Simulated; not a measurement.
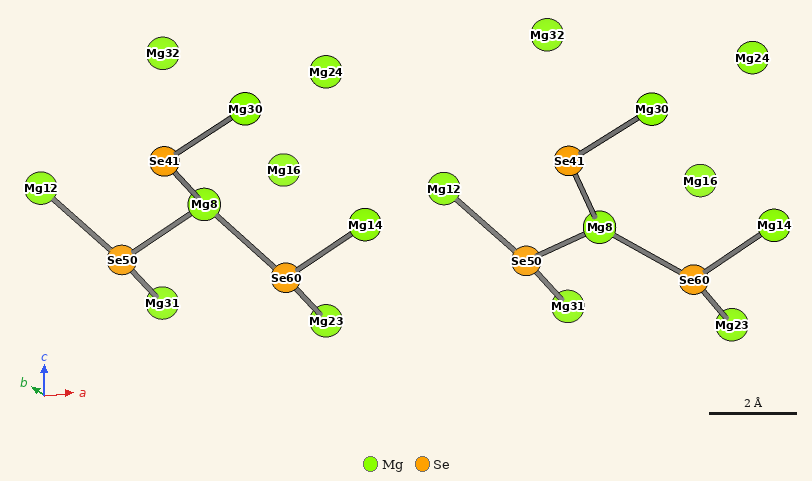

Two geometries of a defect cell of composition Mg32Se31 (cell charge +2), drawn at one scale. One is the start of a relaxation, the other its converged end. A ball-and-stick model of the atoms within 4.2 Å of the atom that moves most (axes of the cell of the calculation (origin shifted)), seen slightly off an axis.

Method: DFT, PBEsol, PAW, plane waves. Set-up: plane-wave cutoff 420 eV; k-point mesh 1 × 1 × 1; mesh shifted by (0.25, 0.25, 0.25); collinear spin; atoms relaxed in a fixed cell; force threshold 0.03 eV/Å; at most 80 steps.

**Which geometry has the lower energy?**

The right one is the relaxed one. After 5 geometry steps the energy has fallen by 2.014 eV per cell of the calculation. The largest force component goes from 0.89 to 0.015 eV/Å. Mg8 moves most: 0.71 Å along [−1 −1 −1]. Largest moves by element: Mg 0.71 Å, Se 0.09 Å. The cell doesn't change. Among the contacts that change: Mg8–Se41 2.596 → 2.488 Å, Mg8–Se50 2.587 → 2.488 Å, Mg14–Se60 2.506 → 2.574 Å, Mg30–Se41 2.534 → 2.575 Å. Among the angles between lasting bonds that change: Se41–Mg8–Se60 107.8° → 119.3°, Se41–Mg8–Se50 109.1° → 119.3°. The program noted that the starting moments weren't kept. The run took 7.1 s on 1 × NVIDIA GB200 with 8 threads of Arm Neoverse-V2, peak memory 2.2 GiB.

Limits of the set-up: the cell is charged, on a uniform background, and energies carry no finite-size correction.
